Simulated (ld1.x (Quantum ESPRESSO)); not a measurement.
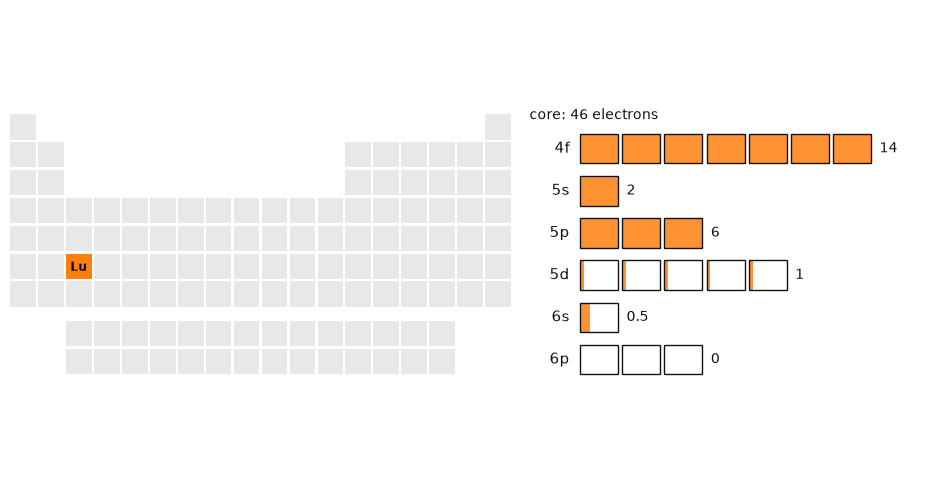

Left, the place of lutetium in the periodic table; right, the valence shells of the reference configuration: a box for each of the 2l + 1 orbitals, shaded by the share of the shell that is filled, with the electron count at the right.

Pseudopotential generation: Lu (part 1 of 2)

- system: lutetium (Lu, Z = 71), core [Kr] 4d10, reference valence 4f14 5s2 5p6 5d1 6s0.5 6p0 (an ion of charge +1.5), valence charge 25.
- method: TM potential, LDA (PZ), scalar-relativistic, made with ld1.x (Quantum ESPRESSO) 7.5

**Input**
```
 &input
   title='Lu', zed=71., rel=1, dft='PZ', iswitch=3,
   config='[Xe] 4f14 5d1 6s0.5 6p0',
   nld=4, rlderiv=3.55, eminld=-7.0, emaxld=5.0, deld=0.02
 /
 &inputp
   pseudotype=2, tm=.true., lloc=-1, rcloc=1.55,
   nlcc=.true., rcore=1.28,
   file_pseudopw='Lu.UPF', file_wfcaegen='ae.wfc', file_wfcncgen='nc.wfc', file_beta='beta', file_chi='chi'
 /
4
5S  1  0   2.00   0.00  1.40  1.40  0.0
5P  2  1   6.00   0.00  1.60  1.60  0.0
5D  3  2   1.00   0.00  3.25  3.25  0.0
4F  4  3  14.00   0.00  1.10  1.10  0.0
 &test
   configts(1)='4f14 5s2 5p6 5d1 6s0.5 6p0'
 /
```

**Input of the test run**
```
 &input
   title='Lu', zed=71., rel=1, dft='PZ', iswitch=2,
   config='[Xe] 4f14 5d1 6s0.5 6p0'
 /
 &test
   file_pseudo='Lu.UPF', nconf=10,
   configts(1)='4f14 5s2 5p6 5d1 6s0.5 6p0',
   configts(2)='4f14 5s2 5p6 5d1 6s2 6p0',
   configts(3)='4f14 5s2 5p6 5d1 6s1 6p0',
   configts(4)='4f14 5s2 5p6 5d1 6s0 6p0',
   configts(5)='4f13 5s2 5p6 5d2 6s1 6p0',
   configts(6)='4f14 5s2 5p6 5d0 6s2 6p1',
   configts(7)='4f14 5s2 5p6 5d1 6s0 6p2',
   configts(8)='4f13 5s2 5p6 5d2 6s2 6p0',
   configts(9)='4f14 5s2 5p6 5d1 6s0.5 6p0', lsdts(9)=1,
   configts(10)='4f14 5s2 5p6 5d1 6s2 6p0', lsdts(10)=1
 /
```

Launched with:
```bash
ld1.x < Lu.in > Lu.out
```

**Log**
```
     Program LD1 v.7.5
     --------------------------- All-electron run ----------------------------

     Lu
     scalar relativistic calculation

     atomic number is 71.00
     dft =PZ   lsd =0 sic =0 latt =0  beta=0.20 tr2=1.0E-14
     Exchange-correlation= PZ
                           (   1   1   0   0   0   0   0)
     mesh =1271 r(mesh) = 100.71756 a.u. xmin = -7.00 dx = 0.01250
     1 Ry =  13.60569312 eV, c = 137.03599908

     n l     nl                  e(Ry)          e(Ha)          e(eV)
     1 0     1S 1( 2.00)     -4645.2809     -2322.6405    -63202.2667
     2 0     2S 1( 2.00)      -791.4731      -395.7366    -10768.5402
     2 1     2P 1( 6.00)      -696.6390      -348.3195     -9478.2564
     3 0     3S 1( 2.00)      -179.9313       -89.9656     -2448.0894
     3 1     3P 1( 6.00)      -151.4777       -75.7388     -2060.9585
     4 0     4S 1( 2.00)       -36.4011       -18.2005      -495.2620
     4 1     4P 1( 6.00)       -27.0603       -13.5301      -368.1737
     3 2     3D 1(10.00)      -117.2618       -58.6309     -1595.4281
     5 0     5S 1( 2.00)        -5.2853        -2.6426       -71.9098
     5 1     5P 1( 6.00)        -3.1217        -1.5608       -42.4722
     4 2     4D 1(10.00)       -14.8773        -7.4387      -202.4165
     4 3     4F 1(14.00)        -1.5075        -0.7538       -20.5112
     5 2     5D 1( 1.00)        -0.8569        -0.4284       -11.6583
     6 0     6S 1( 0.50)        -0.9974        -0.4987       -13.5704
     6 1     6P 1( 0.00)        -0.6462        -0.3231        -8.7926

     final scf error:  7.2E-15 reached in  37 iterations

     Etot =  -29108.053458 Ry,  -14554.026729 Ha, -396035.242756 eV

     Ekin =   31802.553004 Ry,   15901.276502 Ha,  432695.776695 eV
     Encl =  -71696.647117 Ry,  -35848.323559 Ha, -975482.578626 eV
     Eh   =   11368.191951 Ry,    5684.095976 Ha,  154672.131054 eV
     Exc  =    -582.151296 Ry,    -291.075648 Ha,   -7920.571879 eV

     normalization and overlap integrals

     s(1S/1S) =  1.000000  <r> =   0.0193  <r2> =    0.0005  r(max) =   0.0121
     s(2S/2S) =  1.000000  <r> =   0.0819  <r2> =    0.0079  r(max) =   0.0698
     s(2P/2P) =  1.000000  <r> =   0.0729  <r2> =    0.0065  r(max) =   0.0564
     s(3S/3S) =  1.000000  <r> =   0.2128  <r2> =    0.0518  r(max) =   0.1969
     s(3P/3P) =  1.000000  <r> =   0.2125  <r2> =    0.0523  r(max) =   0.1944
     s(4S/4S) =  1.000000  <r> =   0.4782  <r2> =    0.2583  r(max) =   0.4437
     s(4P/4P) =  1.000000  <r> =   0.5081  <r2> =    0.2940  r(max) =   0.4664
     s(3D/3D) =  1.000000  <r> =   0.1925  <r2> =    0.0435  r(max) =   0.1572
     s(5S/5S) =  1.000000  <r> =   1.1703  <r2> =    1.5435  r(max) =   1.0380
     s(5P/5P) =  1.000000  <r> =   1.3917  <r2> =    2.2061  r(max) =   1.1910
     s(4D/4D) =  1.000000  <r> =   0.5478  <r2> =    0.3485  r(max) =   0.4782
     s(4F/4F) =  1.000000  <r> =   0.7228  <r2> =    0.6943  r(max) =   0.4664
     s(5D/5D) =  1.000000  <r> =   2.3595  <r2> =    6.6395  r(max) =   1.7768
     s(6S/6S) =  1.000000  <r> =   3.2005  <r2> =   11.4940  r(max) =   2.8216
     s(6P/6P) =  1.000000  <r> =   4.0698  <r2> =   18.6028  r(max) =   3.6231

     ------------------------ End of All-electron run ------------------------

     --------------------- Generating NC pseudopotential ---------------------

      Generating local potential from pseudized AE potential:
      Matching radius rcloc =   1.5500

      Local pseudo, rcloc= 1.549 Estimated cut-off energy=    10.08 Ry

      Computing core charge for nlcc:

       r > 1.28 : true rho core
       r < 1.28 : rho core = a sin(br)/r    a=   1.03  b=   2.23

      Integrated core pseudo-charge :   1.15

      Wfc   5S  rcut= 1.401  Using Troullier-Martins method

      Wfc   5P  rcut= 1.588  Using Troullier-Martins method

      Wfc   5D  rcut= 3.278  Using Troullier-Martins method

      Wfc   4F  rcut= 1.091  Using Troullier-Martins method

     ------------------- End of pseudopotential generation -------------------

     --------------------------- All-electron run ----------------------------

     Lu
     scalar relativistic calculation

     atomic number is 71.00
     dft =PZ   lsd =0 sic =0 latt =0  beta=0.20 tr2=1.0E-14
     Exchange-correlation= PZ
                           (   1   1   0   0   0   0   0)
     mesh =1271 r(mesh) = 100.71756 a.u. xmin = -7.00 dx = 0.01250
     1 Ry =  13.60569312 eV, c = 137.03599908

     n l     nl                  e(Ry)          e(Ha)          e(eV)
     1 0     1S 1( 2.00)     -4645.2809     -2322.6405    -63202.2667
     2 0     2S 1( 2.00)      -791.4731      -395.7366    -10768.5402
     2 1     2P 1( 6.00)      -696.6390      -348.3195     -9478.2564
     3 0     3S 1( 2.00)      -179.9313       -89.9656     -2448.0894
     3 1     3P 1( 6.00)      -151.4777       -75.7388     -2060.9585
     4 0     4S 1( 2.00)       -36.4011       -18.2005      -495.2620
     4 1     4P 1( 6.00)       -27.0603       -13.5301      -368.1737
     3 2     3D 1(10.00)      -117.2618       -58.6309     -1595.4281
     5 0     5S 1( 2.00)        -5.2853        -2.6426       -71.9098
     5 1     5P 1( 6.00)        -3.1217        -1.5608       -42.4722
     4 2     4D 1(10.00)       -14.8773        -7.4387      -202.4165
     4 3     4F 1(14.00)        -1.5075        -0.7538       -20.5112
     5 2     5D 1( 1.00)        -0.8569        -0.4284       -11.6583
     6 0     6S 1( 0.50)        -0.9974        -0.4987       -13.5704
     6 1     6P 1( 0.00)        -0.6462        -0.3231        -8.7926

     final scf error:  7.2E-15 reached in  37 iterations

     Etot =  -29108.053458 Ry,  -14554.026729 Ha, -396035.242756 eV

     Ekin =   31802.553004 Ry,   15901.276502 Ha,  432695.776695 eV
     Encl =  -71696.647117 Ry,  -35848.323559 Ha, -975482.578626 eV
     Eh   =   11368.191951 Ry,    5684.095976 Ha,  154672.131054 eV
     Exc  =    -582.151296 Ry,    -291.075648 Ha,   -7920.571879 eV

     normalization and overlap integrals

     s(1S/1S) =  1.000000  <r> =   0.0193  <r2> =    0.0005  r(max) =   0.0121
     s(2S/2S) =  1.000000  <r> =   0.0819  <r2> =    0.0079  r(max) =   0.0698
     s(2P/2P) =  1.000000  <r> =   0.0729  <r2> =    0.0065  r(max) =   0.0564
     s(3S/3S) =  1.000000  <r> =   0.2128  <r2> =    0.0518  r(max) =   0.1969
     s(3P/3P) =  1.000000  <r> =   0.2125  <r2> =    0.0523  r(max) =   0.1944
     s(4S/4S) =  1.000000  <r> =   0.4782  <r2> =    0.2583  r(max) =   0.4437
     s(4P/4P) =  1.000000  <r> =   0.5081  <r2> =    0.2940  r(max) =   0.4664
     s(3D/3D) =  1.000000  <r> =   0.1925  <r2> =    0.0435  r(max) =   0.1572
     s(5S/5S) =  1.000000  <r> =   1.1703  <r2> =    1.5435  r(max) =   1.0380
     s(5P/5P) =  1.000000  <r> =   1.3917  <r2> =    2.2061  r(max) =   1.1910
     s(4D/4D) =  1.000000  <r> =   0.5478  <r2> =    0.3485  r(max) =   0.4782
     s(4F/4F) =  1.000000  <r> =   0.7228  <r2> =    0.6943  r(max) =   0.4664
     s(5D/5D) =  1.000000  <r> =   2.3595  <r2> =    6.6395  r(max) =   1.7768
     s(6S/6S) =  1.000000  <r> =   3.2005  <r2> =   11.4940  r(max) =   2.8216
     s(6P/6P) =  1.000000  <r> =   4.0698  <r2> =   18.6028  r(max) =   3.6231

     ------------------------ End of All-electron run ------------------------

     Computing logarithmic derivative in   3.55583
     Computing logarithmic derivative in   3.55583
     Computing the partial wave expansion
     R is outside the sphere for l=    0 j= 0.00
     R is outside the sphere for l=    1 j= 0.00
     R is outside the sphere for l=    2 j= 0.00
     R is outside the sphere for l=    3 j= 0.00

     ---------------------- Testing the pseudopotential ----------------------

     Lu
     scalar relativistic calculation

     atomic number is 71.00   valence charge is 25.00
     dft =PZ   lsd =0 sic =0 latt =0  beta=0.20 tr2=1.0E-14
     mesh =1271 r(mesh) = 100.71756 xmin = -7.00 dx = 0.01250

     n l     nl             e AE (Ry)        e PS (Ry)    De AE-PS (Ry)
     4 3     4F   1(14.00)       -1.50754       -1.50753       -0.00001
     1 0     5S   1( 2.00)       -5.28527       -5.28530        0.00003
     2 1     5P   1( 6.00)       -3.12165       -3.12167        0.00002
     3 2     5D   1( 1.00)       -0.85687       -0.85687        0.00000
     2 0     6S   1( 0.50)       -0.99741       -1.00420        0.00679  !
     3 1     6P   1( 0.00)       -0.64625       -0.64836        0.00211

     eps = 4.2E-15  iter = 10

     Etot =  -29108.053458 Ry,  -14554.026729 Ha, -396035.242756 eV
     Etotps =  -531.581997 Ry,    -265.790999 Ha,   -7232.541522 eV

     Ekin =     613.807932 Ry,     306.903966 Ha,    8351.282353 eV
     Encl =   -1201.086089 Ry,    -600.543044 Ha,  -16341.608739 eV
     Ehrt =     492.730761 Ry,     246.365380 Ha,    6703.943525 eV
     Ecxc =     -47.242238 Ry,     -23.621119 Ha,    -642.763395 eV
     (Ecc =      -0.592857 Ry,      -0.296429 Ha,      -8.066235 eV)
     Epseu=    -389.792362 Ry,    -194.896181 Ha,   -5303.395266 eV

     ---------------------- End of pseudopotential test ----------------------
```

**Output of the test run (extracts)**
```
     ---------------------- Testing the pseudopotential ----------------------

     Lu
     scalar relativistic calculation

     atomic number is 71.00   valence charge is 25.00
     dft =PZ   lsd =0 sic =0 latt =0  beta=0.20 tr2=1.0E-14
     mesh =1271 r(mesh) = 100.71756 xmin = -7.00 dx = 0.01250

     n l     nl             e AE (Ry)        e PS (Ry)    De AE-PS (Ry)
     4 3     4F   1(14.00)       -1.50754       -1.50753       -0.00001
     1 0     5S   1( 2.00)       -5.28527       -5.28530        0.00003
     2 1     5P   1( 6.00)       -3.12165       -3.12167        0.00002
     3 2     5D   1( 1.00)       -0.85687       -0.85687        0.00000
     2 0     6S   1( 0.50)       -0.99741       -1.00420        0.00679  !
     3 1     6P   1( 0.00)       -0.64625       -0.64836        0.00211

     eps = 6.4E-15  iter = 10

     Etot =  -29108.053458 Ry,  -14554.026729 Ha, -396035.242758 eV
     Etotps =  -531.581998 Ry,    -265.790999 Ha,   -7232.541532 eV

     Ekin =     613.807931 Ry,     306.903965 Ha,    8351.282342 eV
     Encl =   -1201.086089 Ry,    -600.543044 Ha,  -16341.608741 eV
     Ehrt =     492.730761 Ry,     246.365381 Ha,    6703.943526 eV
     Ecxc =     -47.242238 Ry,     -23.621119 Ha,    -642.763395 eV
     (Ecc =      -0.592857 Ry,      -0.296429 Ha,      -8.066235 eV)
     Epseu=    -389.792362 Ry,    -194.896181 Ha,   -5303.395265 eV

     ---------------------- End of pseudopotential test ----------------------

     ---------------------- Testing the pseudopotential ----------------------

     Lu
     scalar relativistic calculation

     atomic number is 71.00   valence charge is 25.00
     dft =PZ   lsd =0 sic =0 latt =0  beta=0.20 tr2=1.0E-14
     mesh =1271 r(mesh) = 100.71756 xmin = -7.00 dx = 0.01250

     n l     nl             e AE (Ry)        e PS (Ry)    De AE-PS (Ry)
     4 3     4F   1(14.00)       -0.72079       -0.70495       -0.01584  !
     1 0     5S   1( 2.00)       -4.49721       -4.48506       -0.01215  !
     2 1     5P   1( 6.00)       -2.33576       -2.32452       -0.01124  !
     3 2     5D   1( 1.00)       -0.14105       -0.12878       -0.01227  !
     2 0     6S   1( 2.00)       -0.35336       -0.34319       -0.01016  !
     3 1     6P   1( 0.00)       -0.10286       -0.09077       -0.01209  !

     eps = 8.8E-15  iter = 16

     Etot =  -29109.052365 Ry,  -14554.526183 Ha, -396048.833585 eV
     Etotps =  -532.575718 Ry,    -266.287859 Ha,   -7246.061787 eV
     dEtot_ae =      -0.998907 Ry
     dEtot_ps =      -0.993720 Ry,   Delta E=      -0.005187 Ry

     Ekin =     613.224944 Ry,     306.612472 Ha,    8343.350399 eV
     Encl =   -1221.117381 Ry,    -610.558690 Ha,  -16614.148349 eV
     Ehrt =     512.023963 Ry,     256.011981 Ha,    6966.440912 eV
     Ecxc =     -47.796635 Ry,     -23.898318 Ha,    -650.306355 eV
     (Ecc =      -0.592857 Ry,      -0.296429 Ha,      -8.066235 eV)
     Epseu=    -388.910609 Ry,    -194.455304 Ha,   -5291.398393 eV

     ---------------------- End of pseudopotential test ----------------------

     ---------------------- Testing the pseudopotential ----------------------

     Lu
     scalar relativistic calculation

     atomic number is 71.00   valence charge is 25.00
     dft =PZ   lsd =0 sic =0 latt =0  beta=0.20 tr2=1.0E-14
     mesh =1271 r(mesh) = 100.71756 xmin = -7.00 dx = 0.01250

     n l     nl             e AE (Ry)        e PS (Ry)    De AE-PS (Ry)
     4 3     4F   1(14.00)       -1.22190       -1.21493       -0.00697  !
     1 0     5S   1( 2.00)       -4.99902       -4.99354       -0.00548  !
     2 1     5P   1( 6.00)       -2.83679       -2.83166       -0.00513  !
     3 2     5D   1( 1.00)       -0.59913       -0.59333       -0.00579  !
     2 0     6S   1( 1.00)       -0.77129       -0.76967       -0.00162
     3 1     6P   1( 0.00)       -0.45342       -0.44694       -0.00648  !

     eps = 5.7E-15  iter = 11

     Etot =  -29108.495180 Ry,  -14554.247590 Ha, -396041.252695 eV
     Etotps =  -532.025004 Ry,    -266.012502 Ha,   -7238.568937 eV
     dEtot_ae =      -0.441722 Ry
     dEtot_ps =      -0.443006 Ry,   Delta E=       0.001284 Ry

     Ekin =     613.579212 Ry,     306.789606 Ha,    8348.170464 eV
     Encl =   -1208.394170 Ry,    -604.197085 Ha,  -16441.040243 eV
     Ehrt =     499.637177 Ry,     249.818588 Ha,    6797.910100 eV
     Ecxc =     -47.441758 Ry,     -23.720879 Ha,    -645.478002 eV
     (Ecc =      -0.592857 Ry,      -0.296429 Ha,      -8.066235 eV)
     Epseu=    -389.405465 Ry,    -194.702732 Ha,   -5298.131256 eV

     ---------------------- End of pseudopotential test ----------------------

     ---------------------- Testing the pseudopotential ----------------------

     Lu
     scalar relativistic calculation

     atomic number is 71.00   valence charge is 25.00
     dft =PZ   lsd =0 sic =0 latt =0  beta=0.20 tr2=1.0E-14
     mesh =1271 r(mesh) = 100.71756 xmin = -7.00 dx = 0.01250

     n l     nl             e AE (Ry)        e PS (Ry)    De AE-PS (Ry)
     4 3     4F   1(14.00)       -1.81128       -1.82026        0.00898  !
     1 0     5S   1( 2.00)       -5.58983       -5.59695        0.00711  !
     2 1     5P   1( 6.00)       -3.42411       -3.43078        0.00667  !
     3 2     5D   1( 1.00)       -1.12740       -1.13610        0.00870  !
     2 0     6S   1( 0.00)       -1.22572       -1.24773        0.02201  !
     3 1     6P   1( 0.00)       -0.83834       -0.85905        0.02071  !

     eps = 8.2E-15  iter = 13

     Etot =  -29107.497667 Ry,  -14553.748834 Ha, -396027.680838 eV
     Etotps =  -531.019293 Ry,    -265.509646 Ha,   -7224.885542 eV
     dEtot_ae =       0.555791 Ry
     dEtot_ps =       0.562705 Ry,   Delta E=      -0.006914 Ry

     Ekin =     614.081613 Ry,     307.040807 Ha,    8355.005983 eV
     Encl =   -1193.270586 Ry,    -596.635293 Ha,  -16235.273410 eV
     Ehrt =     485.488688 Ry,     242.744344 Ha,    6605.410107 eV
     Ecxc =     -47.036198 Ry,     -23.518099 Ha,    -639.960077 eV
     (Ecc =      -0.592857 Ry,      -0.296429 Ha,      -8.066235 eV)
     Epseu=    -390.282810 Ry,    -195.141405 Ha,   -5310.068145 eV

     ---------------------- End of pseudopotential test ----------------------

     ---------------------- Testing the pseudopotential ----------------------

     Lu
     scalar relativistic calculation

     atomic number is 71.00   valence charge is 25.00
     dft =PZ   lsd =0 sic =0 latt =0  beta=0.20 tr2=1.0E-14
     mesh =1271 r(mesh) = 100.71756 xmin = -7.00 dx = 0.01250

     n l     nl             e AE (Ry)        e PS (Ry)    De AE-PS (Ry)
     4 3     4F   1(13.00)       -1.76157       -1.79510        0.03353  !
     1 0     5S   1( 2.00)       -5.31439       -5.32741        0.01302  !
     2 1     5P   1( 6.00)       -3.08512       -3.09016        0.00503  !
     3 2     5D   1( 2.00)       -0.70237       -0.68851       -0.01386  !
     2 0     6S   1( 1.00)       -0.81606       -0.82003        0.00397
     3 1     6P   1( 0.00)       -0.47604       -0.47098       -0.00506  !

     eps = 9.8E-15  iter = 17

     Etot =  -29107.655250 Ry,  -14553.827625 Ha, -396029.824856 eV
     Etotps =  -531.167166 Ry,    -265.583583 Ha,   -7226.897460 eV
     dEtot_ae =       0.398208 Ry
     dEtot_ps =       0.414832 Ry,   Delta E=      -0.016623 Ry

     Ekin =     595.308039 Ry,     297.654019 Ha,    8099.578489 eV
     Encl =   -1193.972222 Ry,    -596.986111 Ha,  -16244.819657 eV
     Ehrt =     489.110410 Ry,     244.555205 Ha,    6654.686137 eV
     Ecxc =     -46.540947 Ry,     -23.270474 Ha,    -633.221844 eV
     (Ecc =      -0.592857 Ry,      -0.296429 Ha,      -8.066235 eV)
     Epseu=    -375.072445 Ry,    -187.536222 Ha,   -5103.120585 eV

     ---------------------- End of pseudopotential test ----------------------

     ---------------------- Testing the pseudopotential ----------------------

     Lu
     scalar relativistic calculation

     atomic number is 71.00   valence charge is 25.00
     dft =PZ   lsd =0 sic =0 latt =0  beta=0.20 tr2=1.0E-14
     mesh =1271 r(mesh) = 100.71756 xmin = -7.00 dx = 0.01250

     n l     nl             e AE (Ry)        e PS (Ry)    De AE-PS (Ry)
     4 3     4F   1(14.00)       -0.95509       -0.92986       -0.02523  !
     1 0     5S   1( 2.00)       -4.73604       -4.71979       -0.01624  !
     2 1     5P   1( 6.00)       -2.56429       -2.55075       -0.01354  !
     3 2     5D   1( 0.00)       -0.29243       -0.28022       -0.01221  !
     2 0     6S   1( 2.00)       -0.45395       -0.44611       -0.00783  !
     3 1     6P   1( 1.00)       -0.16494       -0.15272       -0.01222  !

     eps = 2.7E-15  iter = 18

     Etot =  -29108.972480 Ry,  -14554.486240 Ha, -396047.746691 eV
     Etotps =  -532.495829 Ry,    -266.247914 Ha,   -7244.974836 eV
     dEtot_ae =      -0.919022 Ry
     dEtot_ps =      -0.913831 Ry,   Delta E=      -0.005191 Ry

     Ekin =     612.751645 Ry,     306.375823 Ha,    8336.910845 eV
     Encl =   -1215.408462 Ry,    -607.704231 Ha,  -16536.474549 eV
     Ehrt =     506.666060 Ry,     253.333030 Ha,    6893.542933 eV
     Ecxc =     -47.558816 Ry,     -23.779408 Ha,    -647.070663 eV
     (Ecc =      -0.592857 Ry,      -0.296429 Ha,      -8.066235 eV)
     Epseu=    -388.946256 Ry,    -194.473128 Ha,   -5291.883403 eV

     ---------------------- End of pseudopotential test ----------------------
```

(Continued in part 2.) Outcome of the run: generated.

The calculation behind this took 3.4 s of wall time on one thread (processor not recorded).
